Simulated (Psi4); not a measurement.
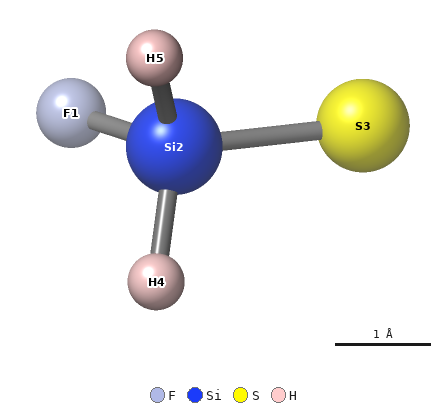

Figure 1. The structure as given in the input (ball-and-stick view, seen at a tilt; atoms are numbered from 1 in the order of the input). Bond lengths as drawn: F–Si 1.60 Å, H–Si 1.48 Å and S–Si 2.10 Å.

Property calculation, with input and output: SiH₂SF

SiH₂SF, multiplicity 2, computed with B3LYP/pcseg-2, UKS (Psi4 1.11).

The geometry comes from this level: PBE0-D4/def2-TZVP.

Input (job.in):
```
memory 1600 MB

molecule {
  0 2
  F     -0.324300    -0.023300     1.585400
  Si     0.086000    -0.081000     0.044500
  S     -1.148000     1.061300    -1.211000
  H     -0.023500    -1.493100    -0.391000
  H      1.459700     0.462600    -0.069300
  symmetry c1
}

set reference uks
set puream true
set scf_type pk
set dft_radial_points 99
set dft_spherical_points 590
set maxiter 150

E, wfn = energy('b3lyp/pcseg-2', return_wfn=True)
oeprop(wfn, 'DIPOLE', 'QUADRUPOLE', 'MULLIKEN_CHARGES', 'LOWDIN_CHARGES')
```

Launched with:
```bash
psi4 -n 1 job.in job.out
```

Log:
```
Psi4 1.11 release

   => Loading Basis Set <=

    Name: PCSEG-2
    Role: ORBITAL
    Keyword: BASIS

         ---------------------------------------------------------
                                   SCF
                              UKS Reference
                        1 Threads,   1525 MiB Core
         ---------------------------------------------------------

  ==> Geometry <==

    Molecular point group: c1
    Full point group: C1

    Geometry (in Angstrom), charge = 0, multiplicity = 2:

       Center              X                  Y                   Z               Mass
    ------------   -----------------  -----------------  -----------------  -----------------
         F            0.157545303623    -0.396119468259     1.681950690212    18.998403162730
         SI           0.567845303623    -0.453819468259     0.141050690212    27.976926534650
         S           -0.666154696377     0.688480531741    -1.114449309788    31.972071174400
         H            0.458345303623    -1.865919468259    -0.294449309788     1.007825032230
         H            1.941545303623     0.089780531741     0.027250690212     1.007825032230

  Running in c1 symmetry.

  Rotational constants: A =      0.73787  B =      0.13023  C =      0.11537 [cm^-1]
  Rotational constants: A =  22120.75385  B =   3904.11699  C =   3458.70475 [MHz]
  Nuclear repulsion =  142.643701736636416

  Charge       = 0
  Multiplicity = 2
  Electrons    = 41
  Nalpha       = 21
  Nbeta        = 20

  ==> Algorithm <==

  SCF Algorithm Type is PK.
  DIIS enabled.
  MOM disabled.
  Fractional occupation disabled.
  Guess Type is SAD.
  Energy threshold   = 1.00e-06
  Density threshold  = 1.00e-06
  Integral threshold = 1.00e-12

  ==> Primary Basis <==

  Basis Set: PCSEG-2
    Blend: PCSEG-2
    Number of shells: 46
    Number of basis functions: 126
    Number of Cartesian functions: 143
    Spherical Harmonics?: true
    Max angular momentum: 3

  ==> DFT Potential <==

   => LibXC <=

    Version 7.1.2

   => Composite Functional: B3LYP <=

    B3LYP Hyb-GGA Exchange-Correlation Functional

    Deriv               =              1
    GGA                 =           TRUE
    Meta                =          FALSE

    Exchange Hybrid     =           TRUE
    MP2 Hybrid          =          FALSE

   => Exchange Functionals <=

    0.0800   Slater exchange
    0.7200         Becke 88

   => Exact (HF) Exchange <=

    0.2000               HF

   => Correlation Functionals <=

    0.1900   Vosko, Wilk & Nusair (VWN5_RPA)
    0.8100   Lee, Yang & Parr

   => LibXC Density Thresholds  <==

    XC_HYB_GGA_XC_B3LYP:  1.00E-15

   => Molecular Quadrature <=

    Radial Scheme          =       TREUTLER
    Pruning Scheme         =           NONE
    Nuclear Scheme         =       TREUTLER

    Blocking Scheme        =         OCTREE
    BS radius alpha        =              1
    Pruning alpha          =              1
    Radial Points          =             99
    Spherical Points       =            590
    Total Points           =         279940
    Total Blocks           =           2098
    Max Points             =            256
    Max Functions          =            124
    Weights Tolerance      =       1.00E-15

  ==> Integral Setup <==

  Using in-core PK algorithm.
   Calculation information:
      Number of atoms:                   5
      Number of AO shells:              46
      Number of primitives:             96
      Number of atomic orbitals:       143
      Number of basis functions:       126

      Integral cutoff                 1.00e-12
      Number of threads:                 1

  Performing in-core PK
  Using 64024002 doubles for integral storage.
  We computed 527808 shell quartets total.
  Whereas there are 584821 unique shell quartets.

  ==> DiskJK: Disk-Based J/K Matrices <==

    J tasked:                  Yes
    K tasked:                  Yes
    wK tasked:                  No
    Memory [MiB]:             1029
    Schwarz Cutoff:          1E-12

  Cached 14.3% of DFT collocation blocks in 0.112 [GiB].

  Minimum eigenvalue in the overlap matrix is 5.8706169155E-03.
  Reciprocal condition number of the overlap matrix is 1.1395716002E-03.
    Using symmetric orthogonalization.

  ==> Pre-Iterations <==

  SCF Guess: Superposition of Atomic Densities via on-the-fly atomic UHF (no occupation information).

   -------------------------
    Irrep   Nso     Nmo
   -------------------------
     A        126     126
   -------------------------
    Total     126     126
   -------------------------

  ==> Iterations <==

                        Total Energy        Delta E     RMS |[F,P]|

   @UKS iter SAD:  -788.45494147390150   -7.88455e+02   0.00000e+00
   @UKS iter   1:  -788.80767767821339   -3.52736e-01   3.98342e-03 ADIIS/DIIS
   @UKS iter   2:  -788.75248138891220    5.51963e-02   5.42742e-03 ADIIS/DIIS
   @UKS iter   3:  -788.89271115658403   -1.40230e-01   9.25237e-04 ADIIS/DIIS
   @UKS iter   4:  -788.89731620721830   -4.60505e-03   1.38458e-04 ADIIS/DIIS
   @UKS iter   5:  -788.89748277034448   -1.66563e-04   3.86316e-05 DIIS
   @UKS iter   6:  -788.89749588811776   -1.31178e-05   6.86293e-06 DIIS
   @UKS iter   7:  -788.89749635754310   -4.69425e-07   3.85564e-06 DIIS
   @UKS iter   8:  -788.89749652309240   -1.65549e-07   1.25333e-06 DIIS
   @UKS iter   9:  -788.89749653880233   -1.57099e-08   2.12344e-07 DIIS
  Energy and wave function converged.

  ==> Post-Iterations <==

   Electrons on quadrature grid:
      Nalpha   =   21.0000005282 ; deviation = 5.282e-07
      Nbeta    =   20.0000005547 ; deviation = 5.547e-07
      Ntotal   =   41.0000010830 ; deviation = 1.083e-06

   @Spin Contamination Metric:   3.643313216E-03
   @S^2 Expected:                7.500000000E-01
   @S^2 Observed:                7.536433132E-01
   @S   Expected:                5.000000000E-01
   @S   Observed:                5.000000000E-01

    Orbital Energies [Eh]
    ---------------------

    Alpha Occupied:

       1A    -88.873699     2A    -66.151361     3A    -24.680669
       4A     -7.965729     5A     -5.935739     6A     -5.923138
       7A     -5.918972     8A     -5.329872     9A     -3.688722
      10A     -3.687905    11A     -3.686165    12A     -1.201513
      13A     -0.744466    14A     -0.564447    15A     -0.471579
      16A     -0.468144    17A     -0.455094    18A     -0.383486
      19A     -0.354979    20A     -0.322029    21A     -0.295861

    Alpha Virtual:

      22A     -0.004100    23A      0.011430    24A      0.019503
      25A      0.057977    26A      0.101086    27A      0.114026
      28A      0.150049    29A      0.180423    30A      0.201732
      31A      0.222387    32A      0.255566    33A      0.270451
      34A      0.332587    35A      0.354241    36A      0.361948
      37A      0.462869    38A      0.474489    39A      0.486319
      40A      0.517372    41A      0.551871    42A      0.573566
      43A      0.578931    44A      0.628535    45A      0.630890
      46A      0.645922    47A      0.748354    48A      0.801881
      49A      0.893811    50A      0.911632    51A      0.912743
      52A      0.953923    53A      0.991344    54A      1.076453
      55A      1.141302    56A      1.202884    57A      1.269824
      58A      1.308982    59A      1.502439    60A      1.598230
      61A      1.604679    62A      1.605882    63A      1.649278
      64A      1.716840    65A      1.750988    66A      1.752323
      67A      1.789434    68A      1.800588    69A      1.861414
      70A      1.883791    71A      1.886499    72A      1.891873
      73A      1.951155    74A      1.990104    75A      2.038621
      76A      2.059525    77A      2.186303    78A      2.206096
      79A      2.269697    80A      2.379456    81A      2.398273
      82A      2.430036    83A      2.926932    84A      2.939807
      85A      3.122991    86A      3.153070    87A      3.217974
      88A      3.312143    89A      3.321840    90A      3.337940
      91A      3.456772    92A      3.469594    93A      3.517401
      94A      3.565652    95A      3.786964    96A      3.788453
      97A      3.815770    98A      3.872368    99A      3.909548
     100A      4.071427   101A      4.125027   102A      4.198825
     103A      4.252446   104A      4.302866   105A      4.339045
     106A      4.350416   107A      4.362535   108A      4.389796
     109A      4.420078   110A      4.531888   111A      4.595079
     112A      4.598451   113A      4.651608   114A      4.677483
     115A      4.804874   116A      4.846687   117A      4.980403
     118A      5.061617   119A      5.284827   120A      7.521891
     121A      7.525264   122A      7.835421   123A      7.856252
     124A      8.058347   125A     14.890204   126A     23.794350

    Beta Occupied:

       1A    -88.868322     2A    -66.151545     3A    -24.680796
       4A     -7.960402     5A     -5.919967     6A     -5.918094
       7A     -5.915749     8A     -5.330067     9A     -3.688944
      10A     -3.688158    11A     -3.686365    12A     -1.201772
      13A     -0.708387    14A     -0.559052    15A     -0.469749
      16A     -0.466718    17A     -0.452106    18A     -0.369657
      19A     -0.344773    20A     -0.283903

    Beta Virtual:

      21A     -0.196430    22A     -0.003574    23A      0.015352
      24A      0.021962    25A      0.065596    26A      0.102432
      27A      0.119807    28A      0.153282    29A      0.180922
      30A      0.211654    31A      0.226255    32A      0.273927
      33A      0.279589    34A      0.333826    35A      0.362745
      36A      0.363811    37A      0.463632    38A      0.507841
      39A      0.529162    40A      0.529965    41A      0.561966
      42A      0.580908    43A      0.602688    44A      0.636130
      45A      0.636372    46A      0.654205    47A      0.751438
      48A      0.806690    49A      0.896467    50A      0.913078
      51A      0.918770    52A      0.962406    53A      0.992891
      54A      1.079898    55A      1.143301    56A      1.204336
      57A      1.273782    58A      1.313415    59A      1.502894
      60A      1.602947    61A      1.608169    62A      1.615265
      63A      1.652819    64A      1.729244    65A      1.756380
      66A      1.763314    67A      1.808311    68A      1.826942
      69A      1.867948    70A      1.905759    71A      1.932073
      72A      1.935586    73A      1.958563    74A      2.006760
      75A      2.051571    76A      2.066935    77A      2.188994
      78A      2.228644    79A      2.278389    80A      2.380014
      81A      2.398250    82A      2.430381    83A      2.926940
      84A      2.939850    85A      3.123578    86A      3.156216
      87A      3.218514    88A      3.313022    89A      3.336111
      90A      3.353865    91A      3.461167    92A      3.470664
      93A      3.529121    94A      3.567211    95A      3.792274
      96A      3.793847    97A      3.821358    98A      3.877402
      99A      3.914207   100A      4.077515   101A      4.129930
     102A      4.204692   103A      4.258298   104A      4.306306
     105A      4.343064   106A      4.353077   107A      4.363161
     108A      4.391850   109A      4.424363   110A      4.534411
     111A      4.599170   112A      4.603055   113A      4.652851
     114A      4.680186   115A      4.806368   116A      4.848950
     117A      4.986513   118A      5.067148   119A      5.285517
     120A      7.521639   121A      7.525025   122A      7.835161
     123A      7.856023   124A      8.058106   125A     14.890199
     126A     23.804597

    Final Occupation by Irrep:
              A
    DOCC [    20 ]
    SOCC [     1 ]
    NA   [    21 ]
    NB   [    20 ]

  @UKS Final Energy:  -788.89749653880233

   => Energetics <=

    Nuclear Repulsion Energy =            142.6437017366364159
    One-Electron Energy =               -1376.0345538323936125
    Two-Electron Energy =                 491.1829451674729512
    DFT Exchange-Correlation Energy =     -46.6895896105180768
    Empirical Dispersion Energy =           0.0000000000000000
    VV10 Nonlocal Energy =                  0.0000000000000000
    Total Energy =                       -788.8974965388023293

  UHF NO Occupations:
  HONO-2 :   19  A 1.9997800
  HONO-1 :   20  A 1.9987919
  HONO-0 :   21  A 1.0000000
  LUNO+0 :   22  A 0.0012081
  LUNO+1 :   23  A 0.0002200
  LUNO+2 :   24  A 0.0002114
  LUNO+3 :   25  A 0.0001505

Computation Completed

Properties will be evaluated at   0.000000,   0.000000,   0.000000 [a0]

Properties computed using the SCF density matrix

 Multipole Moments:

 ------------------------------------------------------------------------------------
     Multipole            Electronic (a.u.)      Nuclear  (a.u.)        Total (a.u.)
 ------------------------------------------------------------------------------------

 L = 1.  Multiply by 2.5417464519 to convert [e a0] to [Debye]
 Dipole X            :         -1.7412031            2.0960038            0.3548007
 Dipole Y            :          1.0634208           -1.2831206           -0.2196999
 Dipole Z            :          1.5637917           -1.8634999           -0.2997083
 Magnitude           :                                                    0.5137865

 ------------------------------------------------------------------------------------

	total time  =         18 seconds =       0.30 minutes

Properties will be evaluated at   0.000000,   0.000000,   0.000000 [a0]
OEProp: No title given, name of density matrix used for the following properties is 'SCF alpha density'

 Multipole Moments:

 ------------------------------------------------------------------------------------
     Multipole            Electronic (a.u.)      Nuclear  (a.u.)        Total (a.u.)
 ------------------------------------------------------------------------------------

 L = 1.  Multiply by 2.5417464519 to convert [e a0] to [Debye]
 Dipole X            :         -1.7412031            2.0960038            0.3548007
 Dipole Y            :          1.0634208           -1.2831206           -0.2196999
 Dipole Z            :          1.5637917           -1.8634999           -0.2997083
 Magnitude           :                                                    0.5137865

 L = 2.  Multiply by 1.3450342976 to convert [e a0^2] to [Debye ang]
 Quadrupole XX       :        -79.8123163           56.4854344          -23.3268819
 Quadrupole XY       :         43.9861778          -43.5260147            0.4601630
 Quadrupole XZ       :        -54.4603918           54.6460758            0.1856841
 Quadrupole YY       :        -78.0058923           54.8848678          -23.1210245
 Quadrupole YZ       :         67.0433252          -66.4825267            0.5607985
 Quadrupole ZZ       :       -190.1376990          163.1925079          -26.9451911
 Traceless XX        :         36.1729862          -35.0355023            1.1374839
 Traceless YY        :         37.9794102          -36.6360689            1.3433414
 Traceless ZZ        :        -74.1523965           71.6715712           -2.4808253

 ------------------------------------------------------------------------------------
  Mulliken Charges: (a.u.)
   Center  Symbol    Alpha    Beta     Spin     Total
       1     F     4.70100  4.70177 -0.00077 -0.40277
       2    SI     6.56217  6.59513 -0.03297  0.84270
       3     S     8.57033  7.61984  0.95049 -0.19017
       4     H     0.58325  0.54163  0.04163 -0.12488
       5     H     0.58324  0.54163  0.04161 -0.12488

   Total alpha = 21.00000, Total beta = 20.00000, Total charge =  0.00000

  Lowdin Charges: (a.u.)
   Center  Symbol    Alpha    Beta     Spin     Total
       1     F     4.64018  4.64293 -0.00275 -0.28311
       2    SI     6.68464  6.67754  0.00710  0.63782
       3     S     8.46131  7.52983  0.93148  0.00885
       4     H     0.60693  0.57485  0.03209 -0.18178
       5     H     0.60693  0.57486  0.03207 -0.18179

  Total alpha = 21.00000, Total beta = 20.00000, Total charge =  0.00000

    Psi4 run time: 0:00:18.45
```

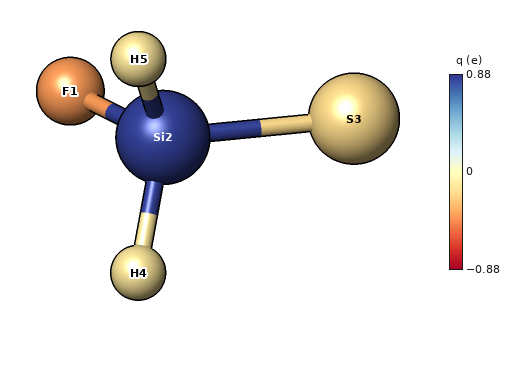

Figure 2. Mulliken charges, as the colour of each atom (ball-and-stick view, seen at a tilt; atoms are numbered from 1 in the order of the input). By element: F −0.40, Si +0.84, S −0.19 and H −0.12 e.

Results in brief:

- outcome: converged
- total energy: −788.897497 hartree
- basis functions: 126
- ⟨S²⟩: 0.754
- dipole moment: 1.31 D
- hardware: 1 thread of AMD EPYC (Zen 4), 16 GiB of memory available, shared host
- wall time: 20 s
- peak memory: 0.84 GiB
